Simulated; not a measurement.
Run report: SiNH₇O, geometry relaxation (part 1 of 2)

System: SiNH₇O.
Method: RKS B3LYP-D4/6-31G*.

The input holds or restrains some coordinates. It belongs to a series of runs on one base structure; here: pulled along the bonds that form and break, towards end B. Figures and captions count atoms from 1; the log counts them from 0 in places.

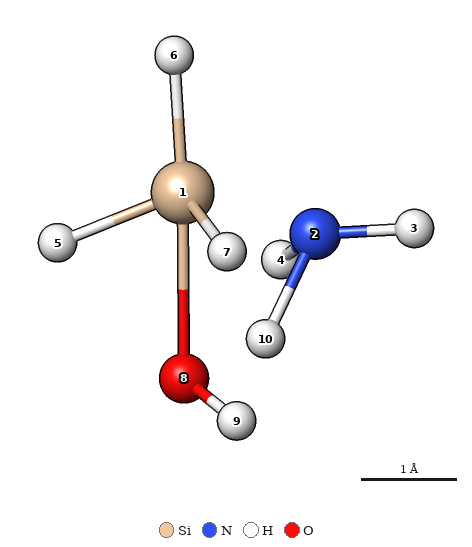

Figure 1. The input geometry (ball-and-stick view, seen at an oblique angle; atoms are numbered from 1 in the order of the input).

The input:
```yaml
crystal:
  periodic: [false, false, false]
  atoms:
    - { symbol: Si, position_ang: [0.0, 0.0, 0.0] }
    - { symbol: "N", position_ang: [0.0, 0.0, 2.17] }
    - { symbol: H, position_ang: [-0.877, -0.2713, 2.7] }
    - { symbol: H, position_ang: [0.877, 0.2713, 2.7] }
    - { symbol: H, position_ang: [1.3768, 0.0, -0.4862] }
    - { symbol: H, position_ang: [-0.6877, 1.1914, -0.4862] }
    - { symbol: H, position_ang: [-0.6877, -1.1914, -0.4862] }
    - { symbol: O, position_ang: [1.0334, -1.5693, 0.6243] }
    - { symbol: H, position_ang: [0.4671, -2.4013, 0.5398] }
    - { symbol: H, position_ang: [0.6708, -1.0187, 1.7475] }
basis:
  gaussian: { orbitals: "6-31G*" }
hamiltonian:
  xc: b3lyp
  dispersion: d4
relax:
  f_tol: 0.15
  max_steps: 25
  restrain:
    - { distance: [0, 7], at: 1.68, k: 30.0 }
    - { distance: [9, 1], at: 1.06, k: 30.0 }
    - { distance: [0, 1], at: 3.02, k: 30.0 }
    - { distance: [9, 7], at: 2.21, k: 30.0 }
```

Machine: 1 thread of AMD EPYC (Zen 3), 64 GiB of memory available, shared host.

Run as:
```bash
dft run input.yaml --threads 1 --pin off --max-ram 2048MiB --backend cpu --events-out ev --progress --plain --runs-dir out
```

Output:
```
The last accepted step is kept in [file] (removed where the run ends without a failure and the disk answers)
Engine: dft, x86_64-unknown-linux-gnu
Functional definition: B3LYP
  parameter a0 = 0.2
  parameter ax = 0.72
  parameter ac = 0.81
  exchange = (1 - a0 - ax)*slater_x + ax*b88_x + a0*exact_x
  correlation = (1 - ac)*vwn_rpa_c + ac*lyp_c
708 factors; integrals over basis functions are off by at most 6.1e-4 eV
mean field evaluation 1: about -11518.4917 eV, gradient 6.4e1 eV
mean field evaluation 2: about -11504.8973 eV, gradient 1.0e2 eV
mean field evaluation 4: about -11525.9917 eV, gradient 7.4e0 eV
mean field evaluation 8: about -11526.1064 eV, gradient 3.5e-2 eV
mean field -11526.10635727 eV, -423.5765959544 hartree, gradient 5.5e-5 eV, S^2 0.000000; 0 other end points of the search recorded, 0 dependent functions left out
the calculation of the forces begins
reference -11526.10656802 eV, -423.5766036992 hartree; 18, 18 occupied and 45, 45 virtual orbitals, 708 factors
relax step   1: F+E_penalty+E_count = -11526.34242396 eV  Δ(F+E_penalty+E_count) = +0.000e0 eV  max|allowed force component| = 2.440e0 eV/Å  E_restraint = 25.34299287 eV  max|allowed force component, restraints' pulls added| = 2.518e1 eV/Å  Δτ_max = 0.0000 Å  (23 SCF iters, accepted)
  distance Si 0 - O 7 = 1.9800 Å
  distance H 9 - N 1 = 1.2908 Å
  distance Si 0 - N 1 = 2.1700 Å
  distance H 9 - O 7 = 1.3024 Å
these checks for a lower state are left out or cut short: starts, cluster_reference, orbital_swaps, neighbouring_geometries, increment
708 factors; integrals over basis functions are off by at most 5.7e-4 eV
mean field evaluation 16: about -11524.9784 eV, gradient 1.4e1 eV
mean field -11526.00390528 eV, -423.5728309130 hartree, gradient 7.2e-5 eV, S^2 0.000000; 0 other end points of the search recorded, 0 dependent functions left out
[... from here on the field's lines of each further geometry are left out, up to the last ...]
relax step   2: F+E_penalty+E_count = -11526.23410384 eV  Δ(F+E_penalty+E_count) = +1.083e-1 eV  max|allowed force component| = 3.951e0 eV/Å  E_restraint = 10.09117140 eV  max|allowed force component, restraints' pulls added| = 1.658e1 eV/Å  Δτ_max = 0.1931 Å  (29 SCF iters, accepted)
relax step   3: F+E_penalty+E_count = -11526.35234227 eV  Δ(F+E_penalty+E_count) = -1.182e-1 eV  max|allowed force component| = 3.338e0 eV/Å  E_restraint = 2.34777947 eV  max|allowed force component, restraints' pulls added| = 6.279e0 eV/Å  Δτ_max = 0.1947 Å  (31 SCF iters, accepted)
relax step   4: F+E_penalty+E_count = -11527.31317533 eV  Δ(F+E_penalty+E_count) = -9.608e-1 eV  max|allowed force component| = 2.273e0 eV/Å  E_restraint = 0.11215103 eV  max|allowed force component, restraints' pulls added| = 1.557e0 eV/Å  Δτ_max = 0.1944 Å  (28 SCF iters, accepted)
relax step   5: F+E_penalty+E_count = -11527.69689083 eV  Δ(F+E_penalty+E_count) = -3.837e-1 eV  max|allowed force component| = 6.208e0 eV/Å  E_restraint = 0.01284225 eV  max|allowed force component, restraints' pulls added| = 5.634e0 eV/Å  Δτ_max = 0.1950 Å  (29 SCF iters, accepted)
relax step   6: F+E_penalty+E_count = -11528.59326079 eV  Δ(F+E_penalty+E_count) = -8.964e-1 eV  max|allowed force component| = 2.025e0 eV/Å  E_restraint = 0.00931237 eV  max|allowed force component, restraints' pulls added| = 1.924e0 eV/Å  Δτ_max = 0.1949 Å  (27 SCF iters, accepted)
relax step   7: F+E_penalty+E_count = -11529.01768369 eV  Δ(F+E_penalty+E_count) = -4.244e-1 eV  max|allowed force component| = 1.153e0 eV/Å  E_restraint = 0.00573744 eV  max|allowed force component, restraints' pulls added| = 6.751e-1 eV/Å  Δτ_max = 0.1951 Å  (26 SCF iters, accepted)
relax step   8: F+E_penalty+E_count = -11529.17091212 eV  Δ(F+E_penalty+E_count) = -1.532e-1 eV  max|allowed force component| = 8.327e-1 eV/Å  E_restraint = 0.00797138 eV  max|allowed force component, restraints' pulls added| = 5.507e-1 eV/Å  Δτ_max = 0.1996 Å  (26 SCF iters, accepted)
relax step   9: F+E_penalty+E_count = -11529.24308022 eV  Δ(F+E_penalty+E_count) = -7.217e-2 eV  max|allowed force component| = 1.037e0 eV/Å  E_restraint = 0.01108264 eV  max|allowed force component, restraints' pulls added| = 5.639e-1 eV/Å  Δτ_max = 0.1934 Å  (26 SCF iters, accepted)
relax step  10: F+E_penalty+E_count = -11529.35349076 eV  Δ(F+E_penalty+E_count) = -1.104e-1 eV  max|allowed force component| = 7.984e-1 eV/Å  E_restraint = 0.01218844 eV  max|allowed force component, restraints' pulls added| = 4.391e-1 eV/Å  Δτ_max = 0.2000 Å  (26 SCF iters, accepted)
relax step  11: F+E_penalty+E_count = -11529.44109817 eV  Δ(F+E_penalty+E_count) = -8.761e-2 eV  max|allowed force component| = 7.443e-1 eV/Å  E_restraint = 0.01207836 eV  max|allowed force component, restraints' pulls added| = 7.185e-1 eV/Å  Δτ_max = 0.1950 Å  (26 SCF iters, accepted)
relax step  12: F+E_penalty+E_count = -11529.52204089 eV  Δ(F+E_penalty+E_count) = -8.094e-2 eV  max|allowed force component| = 7.152e-1 eV/Å  E_restraint = 0.00894210 eV  max|allowed force component, restraints' pulls added| = 4.119e-1 eV/Å  Δτ_max = 0.1999 Å  (24 SCF iters, accepted)
relax step  13: F+E_penalty+E_count = -11529.56745786 eV  Δ(F+E_penalty+E_count) = -4.542e-2 eV  max|allowed force component| = 6.961e-1 eV/Å  E_restraint = 0.00940577 eV  max|allowed force component, restraints' pulls added| = 1.412e-1 eV/Å  Δτ_max = 0.2000 Å  (26 SCF iters, accepted)
relax step  14: F+E_penalty+E_count = -11529.55001598 eV  Δ(F+E_penalty+E_count) = +1.744e-2 eV  max|allowed force component| = 7.689e-1 eV/Å  E_restraint = 0.00771371 eV  max|allowed force component, restraints' pulls added| = 7.788e-1 eV/Å  Δτ_max = 0.1951 Å  (25 SCF iters, rejected (line search))
relax step  15: F+E_penalty+E_count = -11529.57447614 eV  Δ(F+E_penalty+E_count) = -7.018e-3 eV  max|allowed force component| = 6.866e-1 eV/Å  E_restraint = 0.00875268 eV  max|allowed force component, restraints' pulls added| = 2.315e-1 eV/Å  Δτ_max = 0.0952 Å  (25 SCF iters, accepted)
the calculation of the forces begins
reference -11529.36732621 eV, -423.6964343525 hartree; 18, 18 occupied and 45, 45 virtual orbitals, 708 factors
relax step  16: F+E_penalty+E_count = -11529.57997388 eV  Δ(F+E_penalty+E_count) = -5.498e-3 eV  max|allowed force component| = 7.222e-1 eV/Å  E_restraint = 0.00874729 eV  max|allowed force component, restraints' pulls added| = 1.614e-2 eV/Å  Δτ_max = 0.0813 Å  (26 SCF iters, accepted)
  distance Si 0 - O 7 = 1.6820 Å
  distance H 9 - N 1 = 1.0361 Å
  distance Si 0 - N 1 = 3.0170 Å
  distance H 9 - O 7 = 2.2103 Å
708 factors; integrals over basis functions are off by at most 7.5e-4 eV
mean field evaluation 128: about -11529.3671 eV, gradient 9.9e-2 eV
```

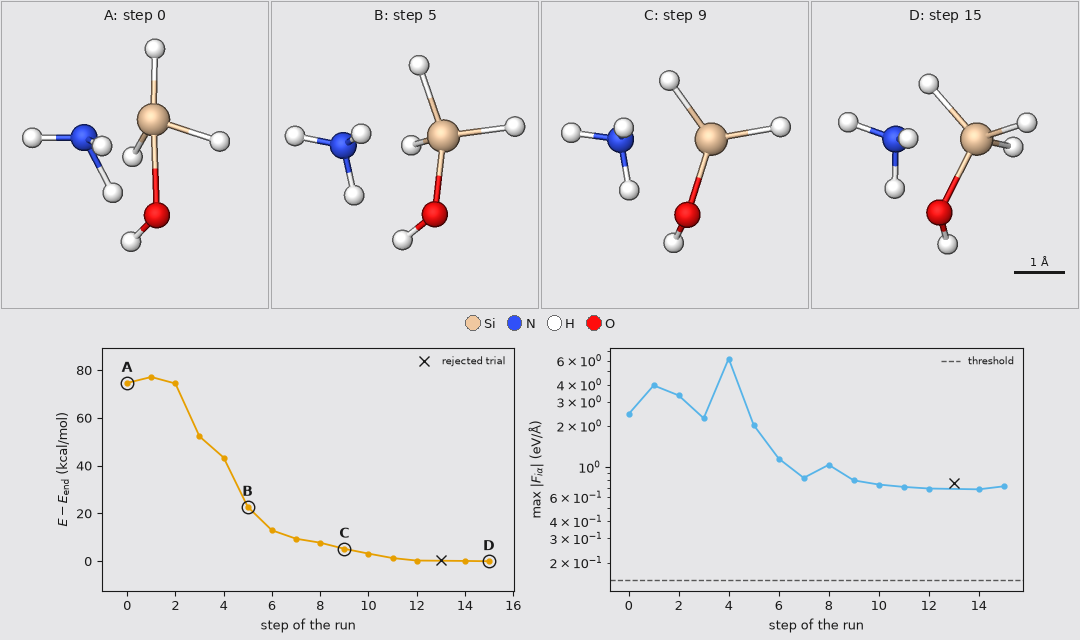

Figure 2. Frames of the restrained relaxation (ball-and-stick view, seen at a tilt) above the curves, on which the letters mark them (the first geometry is step 0 here and step 1 in the log).

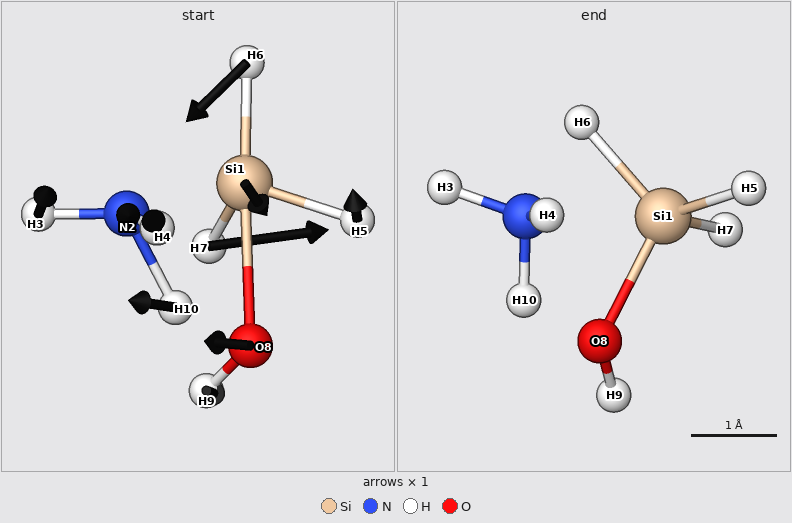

Figure 3. Before (left) and after (right) the restrained relaxation, at one scale (ball-and-stick view, seen at a tilt). The black arrows give the displacements, at true length. The energy falls by 74.7 kcal/mol in 15 geometry steps. The largest force component goes from 2.4 to 0.72 eV/Å. The line search rejected the trial step at point 13 (counted from 0) and went back. H7 moves most after the best rigid fit: 1.53 Å. By element the largest moves are H 1.53 Å, O 0.81 Å, Si 0.62 Å, N 0.51 Å. Among the contacts that change: Si1–O8 1.980 → 1.682 Å, N2–H10 1.291 → 1.036 Å, O8–H9 1.010 → 0.966 Å, Si1–H7 1.459 → 1.501 Å. Among the angles that change: H6–Si1–O8 176.6° → 112.8°, H5–Si1–O8 67.2° → 112.6°, H7–Si1–O8 72.8° → 105.6°. (Atoms are counted from 1 in the order of the input.)

```
mean field -11529.36710065 eV, -423.6964260632 hartree, gradient 1.1e-5 eV, S^2 0.000000; 1 other end points of the search recorded, 0 dependent functions left out
the calculation of the forces begins
reference -11529.36732621 eV, -423.6964343525 hartree; 18, 18 occupied and 45, 45 virtual orbitals, 708 factors
Total energy: -11529.58019945 eV, -423.7042572995 hartree
Atom 0 at     0.070690    -0.476287    -0.405676 Å, force     0.014778     0.074967     0.065196 eV/Å
Atom 1 at     0.342539     0.190637     2.524126 Å, force     0.151364    -0.722223    -0.109654 eV/Å
Atom 2 at    -0.520149     0.255048     3.061883 Å, force     0.005897     0.010541     0.004009 eV/Å
Atom 3 at     1.065823     0.659109     3.067297 Å, force    -0.000675    -0.005460    -0.015042 eV/Å
Atom 4 at     1.220734     0.457526    -0.391899 Å, force    -0.001116     0.001453    -0.006064 eV/Å
Atom 5 at    -1.192809     0.220037    -0.070004 Å, force    -0.014802     0.003202    -0.005413 eV/Å
Atom 6 at    -0.069341    -0.982967    -1.811646 Å, force     0.002151     0.003048     0.003973 eV/Å
Atom 7 at     0.334774    -1.840723     0.541788 Å, force     0.006033    -0.054221     0.026530 eV/Å
Atom 8 at     0.332342    -2.656544     0.023844 Å, force     0.002957    -0.010196    -0.004895 eV/Å
Atom 9 at     0.588096    -0.815136     2.483287 Å, force    -0.166585     0.698888     0.041362 eV/Å
Dipole moment:     0.024915    -0.227133     0.245758 e Å
```

Trajectory as extended XYZ (Å, eV, eV/Å), 16 frames, from step=1 to step=16:
```
10
Properties=species:S:1:pos:R:3:forces:R:3 step=1 energy=-11526.34242
Si    0.0000    0.0000    0.0000    1.5282  -1.5247   1.1391
N     0.0000    0.0000    2.1700    1.0044  -1.2143  -1.0813
H    -0.8770   -0.2713    2.7000    1.7456   0.8012  -0.4020
H     0.8770    0.2713    2.7000   -2.0482   0.6278  -0.2161
H     1.3768    0.0000   -0.4862    0.3247   1.7133  -0.7585
H    -0.6877    1.1914   -0.4862   -0.6283   0.7696   0.4486
H    -0.6877   -1.1914   -0.4862   -1.6142   0.3835  -0.6758
O     1.0334   -1.5693    0.6243   -0.3212  -2.4399   1.7667
H     0.4671   -2.4013    0.5398    1.0176   1.2355   0.3502
H     0.6708   -1.0187    1.7475   -1.0084  -0.3521  -0.5709
```

Run time: the B3LYP-D4/6-31G* relaxation behind this (10 atoms in its input) needed 43 s (wall time) on one thread of AMD EPYC 7R43 (Zen 3). The machine was shared with other jobs. The program was a development build.
